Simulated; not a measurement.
## Single-point calculation of Zn4SO4

System: Zn4SO4 (slab, 9 atoms in the cell).
Method: DFT, PBE, dispersion d3bj, plane waves, PAW, PAW set soft_1, spin-polarised.

Some settings of this run were made unusual or wrong on purpose.

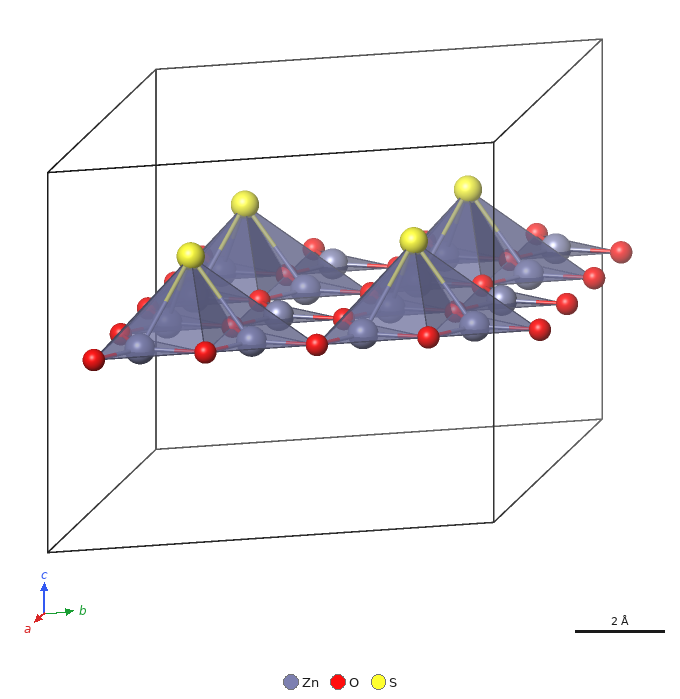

Fig. 1: The structure (polyhedral view of the 2 × 2 repeat of the cell, with the vacuum cut short, seen slightly off an axis; polyhedra are completed across the faces of the cell).

### Outcome

| quantity | value |
| --- | --- |
| outcome | converged |
| electrons treated | 78 |
| free energy | −16415.1908 eV |
| Fermi energy | 0.928 eV |
| gap on the k-point mesh | none (metallic) |
| net moment of the cell | 0.47 μB |
| integrated absolute moment | 0.78 μB |
| largest force (length of the vector) | 8.592 eV/Å |
| hardware | 4 threads of Intel Xeon @ 2.50GHz (Skylake/Cascade Lake), 189 GiB of memory available, shared host |
| wall time | 52 s (CPU time 3.2 min) |
| peak memory | 0.85 GiB |

This input holds a deliberate fault: a lattice far too small (`crystal.lattice`). The atoms are squeezed together and the pressure is enormous. The run converged all the same; its numbers are those of the faulty input and shouldn't be used. The program warns: the density in the vacuum is higher than it should be, so vacuum levels may be off.

### The input
```yaml
crystal:
  lattice:
    - [5.23496122, 0.0, 0.0]
    - [-2.61748061, 4.53360941, 0.0]
    - [0.0, 0.0, 12.4]
  atoms:
    - { symbol: Zn, position: [0.1666666667, 0.3333333333, 0.2580645161] }
    - { symbol: Zn, position: [0.1666666667, 0.8333333333, 0.2580645161] }
    - { symbol: Zn, position: [0.6666666667, 0.3333333333, 0.2580645161] }
    - { symbol: Zn, position: [0.6666666667, 0.8333333333, 0.2580645161] }
    - { symbol: O, position: [0.3333333333, 0.1666666667, 0.2580645161] }
    - { symbol: O, position: [0.3333333333, 0.6666666667, 0.2580645161] }
    - { symbol: O, position: [0.8333333333, 0.1666666667, 0.2580645161] }
    - { symbol: O, position: [0.8333333333, 0.6666666667, 0.2580645161] }
    - { symbol: S, position: [0.4166666667, 0.5, 0.4018333016], spin: 2.0 }
basis:
  ecutwfc: 420
kpoints:
  mp_grid: { grid: [6, 6, 1] }
hamiltonian:
  xc: pbe
  pseudopotentials: { kind: paw, paw: { folder: soft_1 } }
  dispersion: d3bj
scf:
  occupations: { method: gaussian, width: 0.05 }
  max_iter: 50
output:
  forces: true
  eigenvalues: true
magnetization:
  spin_polarized: true
efield:
  axis: 3
  dipole_correction: true
  ramp_width: 0.04
```

Run as:
```bash
dft run input.yaml --threads 4 --pin off --max-ram 12288MiB --backend cpu --events-out ev --progress --plain --runs-dir out
```

### What the program printed
```
Engine: dft, x86_64-unknown-linux-gnu
Pseudopotentials: kind: paw
Pseudopotential: Zn, paw, valence charge 12, recommended cutoff 420 eV (normal), [file]
Pseudopotential: O, paw, valence charge 6, recommended cutoff 420 eV (normal), [file]
Pseudopotential: S, paw, valence charge 6, recommended cutoff 420 eV (normal), [file]
Functional definition: PBE
  parameter kappa = 0.804
  parameter beta = 0.06672455060314922
  exchange = pbe_x(kappa = kappa, mu = beta*pi^2/3)
  correlation = pbe_c(beta = beta)
Crystal: 9 atoms, lattice volume = 294.293 Å³
Basis set: ecut = 420 eV, 5747 PW (Γ), exchange–correlation on 72×72×180 points (8 copies of the dense FFT grid, shifted against one another)
Bands: 49, of which v1, the nominal top of the filled ones, is band 39 counted from 1 (38 counted from 0)
Symmetry: 1 space group operations
k-points: 20 of 36 (time reversal used)
Non-local potential: Zn, projectors of the file, l = 0: 2, l = 1: 2, l = 2: 3, l = 3: 1
Non-local potential: O, projectors of the file, l = 0: 2, l = 1: 2, l = 2: 1
Non-local potential: S, projectors of the file, l = 0: 2, l = 1: 2, l = 2: 1
PAW form: soft (Blöchl's): semilocal exchange-correlation on the pseudo side does not see the compensation charge
PAW one-centre angular grid: Zn, 590 points (default); XC on 64 Gauss nodes
PAW one-centre angular grid: O, 110 points (default); XC on 64 Gauss nodes
PAW one-centre angular grid: S, 110 points (default); XC on 64 Gauss nodes
Initial density: superposition of atomic densities (neutral atoms: chi_scale 0, normalization atom)
Starting moments: Σ|m| = 2 μB on 1 of 9 sites
Initial wavefunctions: pseudopotential atomic-orbital guess
Functional: x = pbe(κ = 0.804, μ = 0.2195149727645171), c = pbe(β = 0.06672455060314922)
SCF iter   1: F=—  HF=-16426.738354 eV  |F-HF|=—  |Δ(HF+E_count)|=         —  Δρ=6.32e-2 (↑6.31e-2 ↓6.32e-2)  dr2=3.74e1  dr2_m=2.86e-1  M=1.224 μB ∫|m|=1.289 μB  β_m=0.30  ethr=3.10e-3  p=-0.000 e·Å  D=-1.94e-6 V/Å  ΔV_dip=0.00 eV  dr2_dipole=5.49e-1  V_vac-E_F(+/−)=6.43/6.43 eV  ⟨swp⟩=11.3  Hψ=13500  notcnv=0  defer=13
efield: sawtooth ramp at fractional position 0.8099 (placed from the atoms, in the widest stretch of the axis that holds none; the zero of the levels goes with the place), width 0.0400; the density the first Hamiltonian is built on has a dipole p = -0.000 e·Å; the dipole correction subtracts the counter field D = -1.94e-6 V/Å, which shifts the + side's vacuum level by +0.00 eV against the − side's; the planar-averaged density in the ramp window peaks in size at 3.4e-5 e/Å³
preconditioner: auto → LDOS  [metal: Δε(μ)=0.012 eV  Ē_g=14.742 eV  σ=0.050 eV  W_gap=0.13  n_scr=50 (ndim 8)  ℏωp=19.1 eV  f_vac=0.629  D(μ)=5.64/eV (n_scr^D=36)]
spin=Collinear: LDOS preconditioning applied to the charge; magnetization (m = ρ↑ − ρ↓) channel mixes plain (no charge-response kernel on spin).
SCF iter   2: F=—  HF=-16419.711301 eV  |F-HF|=—  |Δ(HF+E_count)|=    7.03e0  Δρ=4.43e-2 (↑4.29e-2 ↓4.43e-2)  dr2=1.71e1  dr2_m=1.84e-1  M=1.131 μB ∫|m|=1.174 μB  β_m=0.30  ethr=3.10e-3  p=-0.335 e·Å  D=-2.06e-1 V/Å  ΔV_dip=2.56 eV  dr2_dipole=1.45e-1  V_vac-E_F(+/−)=6.37/3.81 eV  ⟨swp⟩=4.0  Hψ=4520  notcnv=0  defer=128  κ⁻¹=1.0e0(r=1)
SCF iter   3: F=—  HF=-16415.871338 eV  |F-HF|=—  |Δ(HF+E_count)|=    3.84e0  Δρ=2.52e-2 (↑2.36e-2 ↓2.52e-2)  dr2=4.60e0  dr2_m=1.07e-1  M=1.013 μB ∫|m|=1.067 μB  β_m=0.30  ethr=3.10e-3  p=-0.561 e·Å  D=-3.45e-1 V/Å  ΔV_dip=4.27 eV  dr2_dipole=9.09e-3  V_vac-E_F(+/−)=6.13/1.85 eV  ⟨swp⟩=5.6  Hψ=5609  notcnv=0  defer=126  κ⁻¹=4.9e-2(r=2)
SCF iter   4: F=—  HF=-16415.148151 eV  |F-HF|=—  |Δ(HF+E_count)|=   7.23e-1  Δρ=1.17e-2 (↑1.09e-2 ↓1.17e-2)  dr2=1.14e0  dr2_m=5.94e-2  M=0.952 μB ∫|m|=1.001 μB  β_m=0.30  ethr=3.10e-3  p=-0.452 e·Å  D=-2.78e-1 V/Å  ΔV_dip=3.45 eV  dr2_dipole=8.52e-2  V_vac-E_F(+/−)=5.98/2.54 eV  ⟨swp⟩=3.9  Hψ=5451  notcnv=0  defer=149  κ⁻¹=3.7e-3(r=3)
SCF iter   5: F=—  HF=-16415.129841 eV  |F-HF|=—  |Δ(HF+E_count)|=   1.83e-2  Δρ=7.76e-3 (↑7.05e-3 ↓7.76e-3)  dr2=4.88e-1  dr2_m=3.15e-2  M=0.945 μB ∫|m|=0.988 μB  β_m=0.30  ethr=1.46e-3  p=-0.513 e·Å  D=-3.15e-1 V/Å  ΔV_dip=3.91 eV  dr2_dipole=1.07e-2  V_vac-E_F(+/−)=5.89/1.98 eV  ⟨swp⟩=4.0  Hψ=3810  notcnv=0  defer=149  κ⁻¹=3.2e-3(r=4)
SCF iter   6: F=—  HF=-16415.153056 eV  |F-HF|=—  |Δ(HF+E_count)|=   2.32e-2  Δρ=3.96e-3 (↑3.77e-3 ↓3.96e-3)  dr2=9.74e-2  dr2_m=1.39e-2  M=1.005 μB ∫|m|=1.045 μB  β_m=1.00  ethr=6.26e-4  p=-0.465 e·Å  D=-2.86e-1 V/Å  ΔV_dip=3.54 eV  dr2_dipole=1.47e-2  V_vac-E_F(+/−)=5.84/2.30 eV  ⟨swp⟩=5.0  Hψ=4469  notcnv=0  defer=147  κ⁻¹=6.7e-4(r=5)
SCF iter   7: F=—  HF=-16415.174963 eV  |F-HF|=—  |Δ(HF+E_count)|=   2.19e-2  Δρ=2.82e-3 (↑2.58e-3 ↓2.82e-3)  dr2=6.57e-2  dr2_m=1.08e-2  M=0.738 μB ∫|m|=0.811 μB  β_m=0.30  ethr=1.25e-4  p=-0.482 e·Å  D=-2.96e-1 V/Å  ΔV_dip=3.68 eV  dr2_dipole=1.01e-2  V_vac-E_F(+/−)=5.83/2.15 eV  ⟨swp⟩=3.9  Hψ=4427  notcnv=0  defer=139  κ⁻¹=3.8e-4(r=6)
SCF iter   8: F=—  HF=-16415.179782 eV  |F-HF|=—  |Δ(HF+E_count)|=   4.82e-3  Δρ=2.58e-3 (↑2.35e-3 ↓2.58e-3)  dr2=6.08e-2  dr2_m=8.24e-3  M=0.696 μB ∫|m|=0.777 μB  β_m=1.20  ethr=8.43e-5  p=-0.478 e·Å  D=-2.94e-1 V/Å  ΔV_dip=3.64 eV  dr2_dipole=1.04e-2  V_vac-E_F(+/−)=5.82/2.18 eV  ⟨swp⟩=2.1  Hψ=2072  notcnv=0  defer=140
Mixer restart at iter 8: flushing history
spin-set hold released at iteration 8 (site moments contracting): the magnetisation degrees of freedom join the quasi-Newton model from the next iteration; the mixer history was flushed
SCF iter   9: F=—  HF=-16415.187528 eV  |F-HF|=—  |Δ(HF+E_count)|=   7.75e-3  Δρ=2.08e-3 (↑2.08e-3 ↓1.73e-3)  dr2=3.50e-2  dr2_m=2.55e-3  M=0.561 μB ∫|m|=0.702 μB  β_m=0.54  ethr=7.79e-5  p=-0.486 e·Å  D=-2.99e-1 V/Å  ΔV_dip=3.70 eV  dr2_dipole=2.14e-3  V_vac-E_F(+/−)=5.79/2.08 eV  ⟨swp⟩=2.2  Hψ=2458  notcnv=0  defer=139
density mixer auto → msr1: a metal under ldos (density of states about μ 0.95 of a free-electron gas's, 50 screened modes)
SCF iter  10: F=—  HF=-16415.187096 eV  |F-HF|=—  |Δ(HF+E_count)|=   4.33e-4  Δρ=1.45e-3 (↑1.21e-3 ↓1.45e-3)  dr2=1.43e-2  dr2_m=1.50e-3  M=0.461 μB ∫|m|=0.693 μB  β_m=0.72  ethr=4.49e-5  p=-0.489 e·Å  D=-3.00e-1 V/Å  ΔV_dip=3.72 eV  dr2_dipole=1.78e-4  V_vac-E_F(+/−)=5.73/2.01 eV  ⟨swp⟩=2.8  Hψ=3663  notcnv=0  defer=140
SCF iter  11: F=—  HF=-16415.188984 eV  |F-HF|=—  |Δ(HF+E_count)|=   1.89e-3  Δρ=8.03e-4 (↑8.03e-4 ↓7.80e-4)  dr2=5.42e-3  dr2_m=4.29e-4  M=0.495 μB ∫|m|=0.719 μB  β_m=0.73  ethr=1.84e-5  p=-0.489 e·Å  D=-3.01e-1 V/Å  ΔV_dip=3.73 eV  dr2_dipole=3.97e-5  V_vac-E_F(+/−)=5.75/2.02 eV  ⟨swp⟩=2.4  Hψ=2985  notcnv=0  defer=139
SCF iter  12: F=—  HF=-16415.190019 eV  |F-HF|=—  |Δ(HF+E_count)|=   1.04e-3  Δρ=5.10e-4 (↑3.38e-4 ↓5.10e-4)  dr2=1.65e-3  dr2_m=1.57e-4  M=0.487 μB ∫|m|=0.741 μB  β_m=0.69  ethr=6.95e-6  p=-0.484 e·Å  D=-2.98e-1 V/Å  ΔV_dip=3.69 eV  dr2_dipole=2.18e-4  V_vac-E_F(+/−)=5.75/2.05 eV  ⟨swp⟩=3.1  Hψ=4070  notcnv=0  defer=134
SCF iter  13: F=—  HF=-16415.190407 eV  |F-HF|=—  |Δ(HF+E_count)|=   3.88e-4  Δρ=2.76e-4 (↑2.32e-4 ↓2.76e-4)  dr2=3.52e-4  dr2_m=7.00e-5  M=0.471 μB ∫|m|=0.759 μB  β_m=0.66  ethr=2.12e-6  p=-0.488 e·Å  D=-3.00e-1 V/Å  ΔV_dip=3.72 eV  dr2_dipole=5.99e-6  V_vac-E_F(+/−)=5.74/2.01 eV  ⟨swp⟩=3.1  Hψ=4392  notcnv=0  defer=134
SCF iter  14: F=—  HF=-16415.190560 eV  |F-HF|=—  |Δ(HF+E_count)|=   1.53e-4  Δρ=1.23e-4 (↑1.02e-4 ↓1.23e-4)  dr2=6.98e-5  dr2_m=1.54e-5  M=0.471 μB ∫|m|=0.763 μB  β_m=0.83  ethr=4.51e-7  p=-0.487 e·Å  D=-3.00e-1 V/Å  ΔV_dip=3.72 eV  dr2_dipole=1.07e-6  V_vac-E_F(+/−)=5.74/2.02 eV  ⟨swp⟩=2.8  Hψ=4025  notcnv=0  defer=128
SCF iter  15: F=—  HF=-16415.190772 eV  |F-HF|=—  |Δ(HF+E_count)|=   2.12e-4  Δρ=4.67e-5 (↑4.08e-5 ↓4.67e-5)  dr2=1.98e-5  dr2_m=6.55e-7  M=0.472 μB ∫|m|=0.766 μB  β_m=0.76  ethr=8.95e-8  p=-0.487 e·Å  D=-2.99e-1 V/Å  ΔV_dip=3.71 eV  dr2_dipole=1.10e-6  V_vac-E_F(+/−)=5.74/2.02 eV  ⟨swp⟩=3.0  Hψ=4434  notcnv=0  defer=128
SCF iter  16: F=—  HF=-16415.190775 eV  |F-HF|=—  |Δ(HF+E_count)|=   2.72e-6  Δρ=2.18e-5 (↑2.18e-5 ↓1.78e-5)  dr2=2.94e-6  dr2_m=2.86e-7  M=0.470 μB ∫|m|=0.767 μB  β_m=0.75  ethr=2.54e-8  p=-0.487 e·Å  D=-2.99e-1 V/Å  ΔV_dip=3.71 eV  dr2_dipole=2.71e-7  V_vac-E_F(+/−)=5.73/2.02 eV  ⟨swp⟩=2.8  Hψ=3603  notcnv=0  defer=128
SCF iter  17: F=—  HF=-16415.190777 eV  |F-HF|=—  |Δ(HF+E_count)|=   1.61e-6  Δρ=1.29e-5 (↑1.27e-5 ↓1.29e-5)  dr2=1.53e-6  dr2_m=1.14e-7  M=0.470 μB ∫|m|=0.767 μB  β_m=0.79  ethr=3.77e-9  p=-0.487 e·Å  D=-2.99e-1 V/Å  ΔV_dip=3.71 eV  dr2_dipole=1.55e-7  V_vac-E_F(+/−)=5.73/2.02 eV  ⟨swp⟩=3.0  Hψ=3942  notcnv=0  defer=128
SCF iter  18: F=—  HF=-16415.190777 eV  |F-HF|=—  |Δ(HF+E_count)|=   5.22e-7  Δρ=8.53e-6 (↑8.53e-6 ↓7.48e-6)  dr2=6.19e-7  dr2_m=3.86e-8  M=0.470 μB ∫|m|=0.767 μB  β_m=0.83  ethr=1.96e-9  p=-0.487 e·Å  D=-2.99e-1 V/Å  ΔV_dip=3.71 eV  dr2_dipole=6.38e-8  V_vac-E_F(+/−)=5.73/2.02 eV  ⟨swp⟩=2.8  Hψ=3396  notcnv=0  defer=128
SCF iter  19: F=—  HF=-16415.190777 eV  |F-HF|=—  |Δ(HF+E_count)|=   1.76e-7  Δρ=4.30e-6 (↑4.29e-6 ↓4.30e-6)  dr2=2.35e-7  dr2_m=6.55e-9  M=0.470 μB ∫|m|=0.767 μB  β_m=0.70  ethr=7.93e-10  p=-0.487 e·Å  D=-2.99e-1 V/Å  ΔV_dip=3.71 eV  dr2_dipole=3.05e-8  V_vac-E_F(+/−)=5.73/2.02 eV  ⟨swp⟩=2.5  Hψ=3416  notcnv=0  defer=128
SCF iter  20: F=—  HF=-16415.190777 eV  |F-HF|=—  |Δ(HF+E_count)|=   2.45e-8  Δρ=1.62e-6 (↑1.62e-6 ↓1.47e-6)  dr2=3.49e-8  dr2_m=1.61e-9  M=0.470 μB ∫|m|=0.767 μB  β_m=0.72  ethr=1.28e-10  p=-0.487 e·Å  D=-2.99e-1 V/Å  ΔV_dip=3.71 eV  dr2_dipole=3.92e-9  V_vac-E_F(+/−)=5.73/2.02 eV  ⟨swp⟩=19.4  Hψ=13498  notcnv=0
SCF iter  21: F=-16415.190777 eV  HF=-16415.190777 eV  |F-HF|=4.46e-9  |Δ(HF+E_count)|=   3.22e-9  Δρ=9.33e-7 (↑8.88e-7 ↓9.33e-7)  dr2=8.56e-9  dr2_m=3.79e-10  M=0.470 μB ∫|m|=0.767 μB  ethr=4.48e-11  p=-0.487 e·Å  D=-2.99e-1 V/Å  ΔV_dip=3.71 eV  dr2_dipole=3.70e-10  V_vac-E_F(+/−)=5.73/2.02 eV  ⟨swp⟩=6.0  Hψ=7523  notcnv=0
WARN: efield: at this solve's end the planar-averaged density reaches 4.07e-5 e/Å³ inside the ramp window [0.7293, 0.9306] (bound 1e-5 e/Å³); the window's nearer edge stands 4.06 Å from this solve's nearest atom along the axis. Its work functions, free energy, forces, stress, dipole, levels and responses can be off, and this figure does not tell by how much. A short vacuum, a low `basis.ecutwfc` or `basis.ecutrho_ratio` and negative occupations (`scf.occupations.method`) can put density there. See the manual's quickstart, § The vacuum guard
SCF 1 converged in 21 iterations: F = -16415.190777 eV  dr2 = 8.56e-9
  greatest PAW one-centre occupation: 0.991 electrons in one spin orbital (limit 2), on the Zn atom at site 1 (counted from 0), in its partial waves of l = 2
```

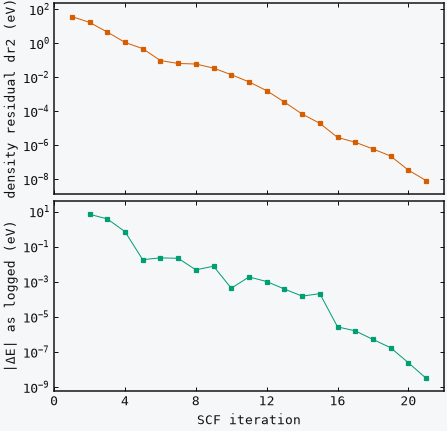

Fig. 2: Convergence of the self-consistent field: density residual dr2 and size of the energy change against the SCF iteration. The residual falls at every step.

```
SCF converged after 21 iterations
Magnetization: 0.4700 μB (39.2350 up, 38.7650 down)
Absolute magnetization: 0.7835 μB (∫|ρ↑−ρ↓|, with the PAW one-centre terms)
Spin contamination: 0.1631 ħ² per cell (⟨S²⟩ above its minimum at these occupations)
Per-site moments (μB) at R_I (Å): [(-0.00276694252975139, 0.6233712930426216), (-0.006255255912416269, 0.6233712930426217), (-0.01086274985087665, 0.6233712930426218), (0.00443069135579004, 0.6233712930426221), (-0.023170663138482716, 0.6233712930426216), (0.07900591706235656, 0.6233712930426217), (-0.00843210100217539, 0.6233712930426218), (-0.003303701230463396, 0.6233712930426221), (0.2213366673618544, 0.8760470085580371)]
Free energy (F): -16415.190777 eV
Harris-Foulkes:  -16415.190777 eV  (|F-HF|=4.46e-9)
Internal energy: -16415.185530 eV  (E = F + TS)
E sigma→0 (E₀):  -16415.188154 eV
Entropy (-TS):   -0.005247 eV (-0.583 meV/atom)
Fermi energy:    0.928460 eV
Dipole field:    D = -0.299128 V/Å  (p = -0.486491 e·Å, saw-weighted, corrected)
Work function:   Φ+ = 5.7319 eV   Φ− = 2.0224 eV
Levels:          The Fermi level and band energies are counted from a zero that moves with the ramp; work functions are not
Vacuum region:   at the solve's end the planar-averaged density reaches 4.07e-5 e/Å³ inside the ramp window [0.7293, 0.9306] (bound 1e-5 e/Å³)
--- Per-component energies (eV) ---
  E_band       = -640.331464
  E_kinetic    = 1482.234874
  E_local      = -41553.196402  (includes V_loc(G=0)·N_el)
  E_nonlocal   = 3566.243029
  E_hartree    = 19224.112442
  E_xc         = -712.345156
  E_vxc        = -682.917921  (∫ρ·V_xc dr)
  E_paw        = -8868.400477  (= ΣΔE_a)
  E_vpaw       = -1883.460475  (= ΣTr[D̂ρ^β])
  E_aug_tail   = 0.002177  (compensation charges beyond the density's cutoff)
  E_efield     = 0.072762  (sawtooth field / dipole correction)
  E_vefield    = -17.452232  (∫n·V_field dr)
  E_ewald      = 10447.511183
  E_disp       = -1.419961  (pairwise vdW)
  E_smearing   = -0.005247  (= −TS)
  E_closure    = -0.000000  (closes the sum)
  Σ components = -16415.190777   (vs F -16415.190777, Δ=0.00e0)
--- Forces (eV/Å), atoms counted from 1 ---
  atom   1  Zn    -1.14429020    -1.34572248    -0.53228210
  atom   2  Zn    -0.34537684     0.25396296     0.14634612
  atom   3  Zn     0.32717201    -0.06400949     0.58707293
  atom   4  Zn     0.58542218     0.92778259     0.46468269
  atom   5  O      0.80146359    -2.39341084    -3.10870226
  atom   6  O     -1.48630619     1.19910749    -3.17154330
  atom   7  O     -0.29747454    -0.11023051    -0.99299015
  atom   8  O      1.49077852     0.49801292    -1.92120242
  atom   9  S      0.06860846     1.03449567     8.52910135
  max |Σ_I F_I| component: 4.83e-4 eV/Å
--- Band table (eV; the first three rows and the last of 40) ---
  k-point 0 ↑: bands = ["-23.8833", "-22.4289", "-21.9382", "-21.8554", "-13.1306", "-11.9839", "-11.9284", "-11.4873", "-11.3160", "-10.9748", "-9.8591", "-9.4927", "-9.4480", "-9.4123", "-9.3916", "-9.2008", "-7.4216", "-7.2405", "-7.1859", "-7.1544", "-7.0934", "-7.0435", "-6.9963", "-6.8691", "-6.8076", "-6.1794", "-5.5414", "-5.2303", "-5.1382", "-3.5970", "-3.4494", "-3.3681", "-3.1504", "-2.6344", "-2.4423", "0.0183", "0.4403", "0.5632", "1.3737", "1.3817", "1.8039", "4.0795", "5.0686", "5.8494", "6.3772", "6.4402", "7.1744", "7.8102", "8.1714"]
  k-point 1 ↑: bands = ["-23.7915", "-22.4732", "-21.9437", "-21.9225", "-13.1085", "-12.0061", "-11.8306", "-11.5305", "-11.2944", "-11.0175", "-9.8254", "-9.6724", "-9.4546", "-9.4291", "-9.3906", "-9.1659", "-7.7848", "-7.2974", "-7.1947", "-7.1491", "-7.0798", "-7.0391", "-6.9468", "-6.8840", "-6.6535", "-5.9157", "-5.4089", "-5.1691", "-4.8205", "-3.7025", "-3.6066", "-3.2720", "-3.0344", "-2.6952", "-2.4497", "0.0112", "0.3713", "0.5034", "0.9925", "1.0996", "2.0386", "4.3789", "5.1901", "5.5948", "6.0955", "6.4108", "7.1478", "7.3105", "7.9368"]
  k-point 2 ↑: bands = ["-23.5544", "-22.6304", "-22.0435", "-21.9531", "-13.0710", "-12.0452", "-11.7663", "-11.4252", "-11.2074", "-11.0449", "-10.2611", "-9.7387", "-9.4218", "-9.3954", "-9.3331", "-9.0778", "-8.2702", "-7.3671", "-7.2802", "-7.2080", "-7.0982", "-7.0261", "-6.9362", "-6.8947", "-6.5139", "-5.3663", "-5.1620", "-5.0234", "-4.0606", "-3.9883", "-3.7214", "-3.6123", "-2.8238", "-2.3873", "-2.0794", "-0.5544", "-0.0054", "0.2037", "0.4319", "0.9233", "2.5745", "4.4490", "5.1235", "5.5546", "5.9374", "6.3991", "6.8574", "7.4264", "7.5814"]
  k-point 19 ↓: bands = ["-23.2621", "-22.7731", "-22.1733", "-21.9133", "-12.8392", "-12.0387", "-11.6113", "-11.3850", "-11.0430", "-10.9561", "-10.8084", "-9.5438", "-9.4483", "-9.3500", "-9.2530", "-9.0904", "-8.4726", "-7.3806", "-7.3068", "-7.2696", "-7.1467", "-7.0832", "-6.9000", "-6.8418", "-6.3899", "-5.2320", "-4.9606", "-4.5500", "-4.2026", "-4.1970", "-4.0953", "-2.6130", "-2.5141", "-2.1000", "-2.0213", "-1.0448", "-0.7921", "0.1186", "0.5109", "1.6113", "3.3834", "3.4392", "5.6637", "5.9895", "6.2044", "6.2322", "6.3721", "6.8819", "8.1246"]
```
